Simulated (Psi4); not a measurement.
# BH: frequency calculation (part 1 of 3)

The run: frequency calculation of BH (borane(1)), SMILES [BH]. Method and program: r2SCAN/cc-pVTZ, RKS, dispersion D4 (Psi4 1.11).

The geometry was optimised with r2SCAN/cc-pVTZ.

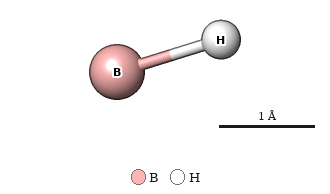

*The structure (ball-and-stick view, seen at an oblique angle).*

Bond lengths as drawn: B–H 1.24 Å.

Input (run.py)
```python
import psi4

psi4.set_memory('1600 MB')
psi4.set_num_threads(1)
psi4.core.set_output_file('output.dat', False)

with open('bh.xyz') as f:
    atoms = ''.join(f.readlines()[2:])
mol = psi4.geometry('0 1\n' + atoms + '')

psi4.set_options({
    'reference': 'rks',
    't': 600.0,
})

e_tot = psi4.frequency('r2scan-d4/cc-pVTZ')
print('E =', round(e_tot, 9))
for k in ('ZPVE', 'ENTHALPY', 'GIBBS FREE ENERGY'):
    print(f'{k}: {psi4.variable(k):.8f} Eh')
```

File bh.xyz
```
2
BH
B      0.000000     0.000000    -0.000775
H      0.000000     0.000000     1.240865
```

Run on 1 thread of Intel Xeon (Granite Rapids), 192 GiB of memory available, shared host.

Command:
```bash
python run.py
```

Output
```
Psi4 1.11 release

gradient() will perform analytic gradient computation.

   => Loading Basis Set <=

    Name: CC-PVTZ
    Role: ORBITAL
    Keyword: BASIS

   => R2SCAN-D4(BJ,EEQ)ATM: Empirical Dispersion <=

        a1 =       0.515592
        a2 =       5.773429
       alp =      16.000000
        s6 =       1.000000
        s8 =       0.601875
        s9 =       1.000000
        ga =       3.000000
        gc =       2.000000
        wf =       6.000000

         ---------------------------------------------------------
                                   SCF
                              RKS Reference
                        1 Threads,   1525 MiB Core
         ---------------------------------------------------------

  ==> Geometry <==

    Molecular point group: c2v
    Full point group: C_inf_v

    Geometry (in Bohr), charge = 0, multiplicity = 1:

       Center              X                  Y                   Z               Mass
    ------------   -----------------  -----------------  -----------------  -----------------
         B            0.000000000000     0.000000000000    -0.196779081886    11.009305360000
         H            0.000000000000     0.000000000000     2.149580464527     1.007825032230

  Running in c2v symmetry.

  Rotational constants: A = ************  B =     11.84298  C =     11.84298 [cm^-1]
  Rotational constants: A = ************  B = 355043.46534  C = 355043.46534 [MHz]
  Nuclear repulsion =    2.130960707894397

  Charge       = 0
  Multiplicity = 1
  Electrons    = 6
  Nalpha       = 3
  Nbeta        = 3

  ==> Algorithm <==

  SCF Algorithm Type is DF.
  DIIS enabled.
  MOM disabled.
  Fractional occupation disabled.
  Guess Type is SAD.
  Energy threshold   = 1.00e-08
  Density threshold  = 1.00e-08
  Integral threshold = 1.00e-12

  ==> Primary Basis <==

  Basis Set: CC-PVTZ
    Blend: CC-PVTZ
    Number of shells: 16
    Number of basis functions: 44
    Number of Cartesian functions: 50
    Spherical Harmonics?: true
    Max angular momentum: 3

  ==> DFT Potential <==

   => LibXC <=

    Version 7.1.2

   => Composite Functional: R2SCAN-D4BJEEQATM <=

    r2SCAN Meta-GGA XC Functional  (0.1021/acs.jpclett.0c02405)

    Deriv               =              1
    GGA                 =           TRUE
    Meta                =           TRUE

    Exchange Hybrid     =          FALSE
    MP2 Hybrid          =          FALSE

   => Exchange Functionals <=

    1.0000   XC_MGGA_X_R2SCAN

   => Correlation Functionals <=

    1.0000   XC_MGGA_C_R2SCAN

   => LibXC Density Thresholds  <==

    XC_MGGA_C_R2SCAN:  1.00E-15
    XC_MGGA_X_R2SCAN:  1.00E-11

   => Molecular Quadrature <=

    Radial Scheme          =       TREUTLER
    Pruning Scheme         =           NONE
    Nuclear Scheme         =       TREUTLER

    Blocking Scheme        =         OCTREE
    BS radius alpha        =              1
    Pruning alpha          =              1
    Radial Points          =             75
    Spherical Points       =            302
    Total Points           =          43792
    Total Blocks           =            393
    Max Points             =            256
    Max Functions          =             44
    Weights Tolerance      =       1.00E-15

   => Loading Basis Set <=

    Name: (CC-PVTZ AUX)
    Role: JKFIT
    Keyword: DF_BASIS_SCF

  ==> Integral Setup <==

  DFHelper Memory: AOs need 0.002 GiB; user supplied 0.979 GiB.
  SCF_SUBTYPE=INCORE selected. In-core MEM_DF algorithm will be used.
  Using in-core AOs.

  ==> MemDFJK: Density-Fitted J/K Matrices <==

    J tasked:                   Yes
    K tasked:                    No
    wK tasked:                   No
    Memory [MiB]:              1002
    Algorithm:                 Core
    Schwarz Cutoff:           1E-12
    Mask sparsity (%):       0.0000
    Fitting Condition:        1E-10

   => Auxiliary Basis Set <=

  Basis Set: (CC-PVTZ AUX)
    Blend: CC-PVTZ-JKFIT
    Number of shells: 35
    Number of basis functions: 109
    Number of Cartesian functions: 131
    Spherical Harmonics?: true
    Max angular momentum: 4

  Cached 100.0% of DFT collocation blocks in 0.139 [GiB].

  Minimum eigenvalue in the overlap matrix is 3.1599591777E-03.
  Reciprocal condition number of the overlap matrix is 7.6646814501E-04.
    Using symmetric orthogonalization.

  ==> Pre-Iterations <==

  SCF Guess: Superposition of Atomic Densities via on-the-fly atomic UHF (no occupation information).

   -------------------------
    Irrep   Nso     Nmo
   -------------------------
     A1        20      20
     A2         4       4
     B1        10      10
     B2        10      10
   -------------------------
    Total      44      44
   -------------------------

  ==> Iterations <==

                           Total Energy        Delta E     RMS |[F,P]|

   @DF-RKS iter SAD:   -24.87934838671856   -2.48793e+01   0.00000e+00
   @DF-RKS iter   1:   -25.25026129021881   -3.70913e-01   5.04236e-03 DIIS/ADIIS
   @DF-RKS iter   2:   -25.26058589626982   -1.03246e-02   2.23949e-03 DIIS/ADIIS
   @DF-RKS iter   3:   -25.26293720812635   -2.35131e-03   3.86026e-04 DIIS/ADIIS
   @DF-RKS iter   4:   -25.26301781478242   -8.06067e-05   4.95398e-05 DIIS
   @DF-RKS iter   5:   -25.26301923198130   -1.41720e-06   6.01303e-06 DIIS
   @DF-RKS iter   6:   -25.26301924796908   -1.59878e-08   4.84259e-07 DIIS
   @DF-RKS iter   7:   -25.26301924807385   -1.04770e-10   3.70229e-08 DIIS
   @DF-RKS iter   8:   -25.26301924807475   -9.02389e-13   2.11525e-09 DIIS
  Energy and wave function converged.

  ==> Post-Iterations <==

   Electrons on quadrature grid:
      Ntotal   =    6.0000001194 ; deviation = 1.194e-07

    Orbital Energies [Eh]
    ---------------------

    Doubly Occupied:

       1A1    -6.725258     2A1    -0.452139     3A1    -0.209755

    Virtual:

       1B2    -0.114213     1B1    -0.114213     4A1     0.112109
       5A1     0.187024     2B2     0.226572     2B1     0.226572
       6A1     0.249538     3B2     0.379561     3B1     0.379561
       7A1     0.418515     1A2     0.418519     8A1     0.445947
       9A1     0.667326     4B1     0.934623     4B2     0.934623
      10A1     1.212075     5B1     1.284542     5B2     1.284542
      11A1     1.381299    12A1     1.720016     2A2     1.720031
       6B1     1.757141     6B2     1.757141     7B1     1.774512
       7B2     1.774512     3A2     1.833425    13A1     1.833427
      14A1     1.851106    15A1     2.004272     8B1     2.054743
       8B2     2.054743    16A1     2.779552     4A2     3.491173
      17A1     3.491178     9B1     3.841533     9B2     3.841533
      18A1     3.980038    10B1     4.310361    10B2     4.310361
      19A1     4.467379    20A1     5.528254

    Final Occupation by Irrep:
             A1    A2    B1    B2
    DOCC [     3,    0,    0,    0 ]
    NA   [     3,    0,    0,    0 ]
    NB   [     3,    0,    0,    0 ]

  @DF-RKS Final Energy:   -25.26301924807475

   => Energetics <=

    Nuclear Repulsion Energy =              2.1309607078943973
    One-Electron Energy =                 -37.1974066090261601
    Two-Electron Energy =                  14.0612314037167803
    DFT Exchange-Correlation Energy =      -4.2577576648494748
    Empirical Dispersion Energy =          -0.0000470858102890
    VV10 Nonlocal Energy =                  0.0000000000000000
    Total Energy =                        -25.2630192480747482

Computation Completed

Properties will be evaluated at   0.000000,   0.000000,   0.000000 [a0]

Properties computed using the SCF density matrix

 Multipole Moments:

 ------------------------------------------------------------------------------------
     Multipole            Electronic (a.u.)      Nuclear  (a.u.)        Total (a.u.)
 ------------------------------------------------------------------------------------

 L = 1.  Multiply by 2.5417464519 to convert [e a0] to [Debye]
 Dipole X            :          0.0000000            0.0000000            0.0000000
 Dipole Y            :          0.0000000            0.0000000            0.0000000
 Dipole Z            :         -0.5620442            1.1656851            0.6036408
 Magnitude           :                                                    0.6036408

 ------------------------------------------------------------------------------------

	total time  =          1 seconds =       0.02 minutes

         ------------------------------------------------------------
                                   SCF GRAD
         ------------------------------------------------------------

  ==> Geometry <==

    Molecular point group: c2v
    Full point group: C_inf_v

    Geometry (in Bohr), charge = 0, multiplicity = 1:

       Center              X                  Y                   Z               Mass
    ------------   -----------------  -----------------  -----------------  -----------------
         B            0.000000000000     0.000000000000    -0.196779081886    11.009305360000
         H            0.000000000000     0.000000000000     2.149580464527     1.007825032230

  Nuclear repulsion =    2.130960707894397

  ==> Basis Set <==

  Basis Set: CC-PVTZ
    Blend: CC-PVTZ
    Number of shells: 16
    Number of basis functions: 44
    Number of Cartesian functions: 50
    Spherical Harmonics?: true
    Max angular momentum: 3

  ==> DFJKGrad: Density-Fitted SCF Gradients <==

    Gradient:                    1
    J tasked:                  Yes
    K tasked:                   No
    wK tasked:                  No
    Integrals threads:           1
    Memory [MiB]:             1144
    Schwarz Cutoff:          1E-12
    Fitting Condition:       1E-10

   => Auxiliary Basis Set <=

  Basis Set: (CC-PVTZ AUX)
    Blend: CC-PVTZ-JKFIT
    Number of shells: 35
    Number of basis functions: 109
    Number of Cartesian functions: 131
    Spherical Harmonics?: true
    Max angular momentum: 4

   => Molecular Quadrature <=

    Radial Scheme          =       TREUTLER
    Pruning Scheme         =           NONE
    Nuclear Scheme         =       TREUTLER

    Blocking Scheme        =         OCTREE
    BS radius alpha        =              1
    Pruning alpha          =              1
    Radial Points          =             75
    Spherical Points       =            302
    Total Points           =          43792
    Total Blocks           =            393
    Max Points             =            256
    Max Functions          =             44
    Weights Tolerance      =       1.00E-15

  -Total Gradient:
     Atom            X                  Y                   Z
    ------   -----------------  -----------------  -----------------
       1        0.000000000000     0.000000000000    -0.000179111996
       2        0.000000000000    -0.000000000000    -0.000201750031

	total time  =          1 seconds =       0.02 minutes

    Psi4 run time: 0:00:02.05

    -----------------------------------------------------------------------
                               Psi4 1.11 release

    h
    h
    h

    -----------------------------------------------------------------------

    Memory:     1.5 GiB
    Threads:    1
                ecpint, einsums, f̶o̶r̶t̶e̶, gauxc, gcp, g̶d̶m̶a̶, geometric, g̶p̶u̶_̶d̶f̶c̶c̶,
                i̶n̶t̶e̶g̶r̶a̶t̶o̶r̶x̶x̶, i̶p̶i̶, libefp, m̶d̶i̶, m̶p̶2̶d̶, m̶r̶c̶c̶, ooo,
                o̶p̶e̶n̶f̶e̶r̶m̶i̶o̶n̶p̶s̶i̶4̶, pcmsolver, p̶s̶i̶4̶f̶o̶c̶k̶c̶i̶, p̶s̶i̶x̶a̶s̶,
                p̶y̶e̶i̶n̶s̶u̶m̶s̶, r̶e̶s̶p̶, s̶i̶m̶i̶n̶t̶, s̶n̶s̶m̶p̶2̶,
                v̶2̶r̶d̶m̶_̶c̶a̶s̶s̶c̶f̶

gradient() will perform analytic gradient computation.

  ==> Geometry <==

    Molecular point group: c2v
    Full point group: C_inf_v

    Geometry (in Bohr), charge = 0, multiplicity = 1:

       Center              X                  Y                   Z               Mass
    ------------   -----------------  -----------------  -----------------  -----------------
         B            0.000000000000     0.000000000000    -0.197215479361    11.009305360000
         H            0.000000000000     0.000000000000     2.154347594643     1.007825032230

  Running in c2v symmetry.

  Rotational constants: A = ************  B =     11.79062  C =     11.79062 [cm^-1]
  Rotational constants: A = ************  B = 353473.92682  C = 353473.92682 [MHz]
  Nuclear repulsion =    2.126245328170441

  Charge       = 0
  Multiplicity = 1
  Electrons    = 6
  Nalpha       = 3
  Nbeta        = 3

   => Auxiliary Basis Set <=

  Basis Set: (CC-PVTZ AUX)
    Blend: CC-PVTZ-JKFIT
    Number of shells: 35
    Number of basis functions: 109
    Number of Cartesian functions: 131
    Spherical Harmonics?: true
    Max angular momentum: 4

  Cached 100.0% of DFT collocation blocks in 0.139 [GiB].

  Minimum eigenvalue in the overlap matrix is 3.1856392537E-03.
  Reciprocal condition number of the overlap matrix is 7.7309380280E-04.
    Using symmetric orthogonalization.

  ==> Iterations <==

                           Total Energy        Delta E     RMS |[F,P]|

   @DF-RKS iter SAD:   -24.87917949773322   -2.48792e+01   0.00000e+00
   @DF-RKS iter   1:   -25.25033977473904   -3.71160e-01   5.02438e-03 DIIS/ADIIS
   @DF-RKS iter   2:   -25.26060002210391   -1.02602e-02   2.23103e-03 DIIS/ADIIS
   @DF-RKS iter   3:   -25.26293497567389   -2.33495e-03   3.87447e-04 DIIS/ADIIS
   @DF-RKS iter   4:   -25.26301635563933   -8.13800e-05   4.97129e-05 DIIS
   @DF-RKS iter   5:   -25.26301778656071   -1.43092e-06   6.01953e-06 DIIS
   @DF-RKS iter   6:   -25.26301780260443   -1.60437e-08   4.84484e-07 DIIS
   @DF-RKS iter   7:   -25.26301780270931   -1.04876e-10   3.70110e-08 DIIS
   @DF-RKS iter   8:   -25.26301780271020   -8.88178e-13   2.13110e-09 DIIS
  Energy and wave function converged.

  ==> Post-Iterations <==

   Electrons on quadrature grid:
      Ntotal   =    6.0000001212 ; deviation = 1.212e-07

    Final Occupation by Irrep:
             A1    A2    B1    B2
    DOCC [     3,    0,    0,    0 ]
    NA   [     3,    0,    0,    0 ]
    NB   [     3,    0,    0,    0 ]

  @DF-RKS Final Energy:   -25.26301780271020

   => Energetics <=
```

The Psi4 run behind this (2 atoms in its input) took 11 s (wall time) on one thread of Intel Xeon 6975P-C (Granite Rapids). The machine was shared with other jobs, which can slow a run.
